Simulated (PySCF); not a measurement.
```xyz
2

In    0.0000    0.0000   -1.5310
In    0.0000    0.0000    1.5310
```

Core potentials replace the inner electrons of In.

All numbers below come from PBE0/def2-SVP, non-relativistic Hamiltonian with scalar-relativistic core potentials where named, at a bond length of 3.062 Å in PySCF 2.14.0.

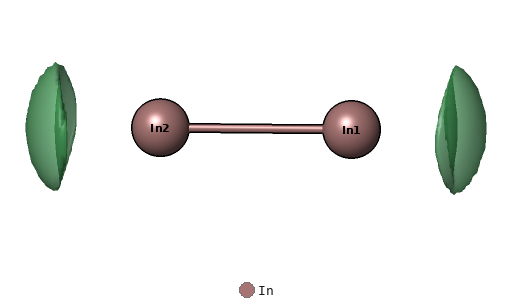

In₂ (triplet). Isosurface of the electron localisation function at 0.85 (green), seen from one side. Only the valence region is drawn (cores and ρ < 0.01 e/Å³ removed).

**Identify the bonds, lone pairs and shells in this picture.**

The surface consists of two lobes on In, pointing away from the bonds (non-bonding electrons).

Values along some short contacts:
In–In (3.06 Å): the ELF is about 0.45 at the midpoint.
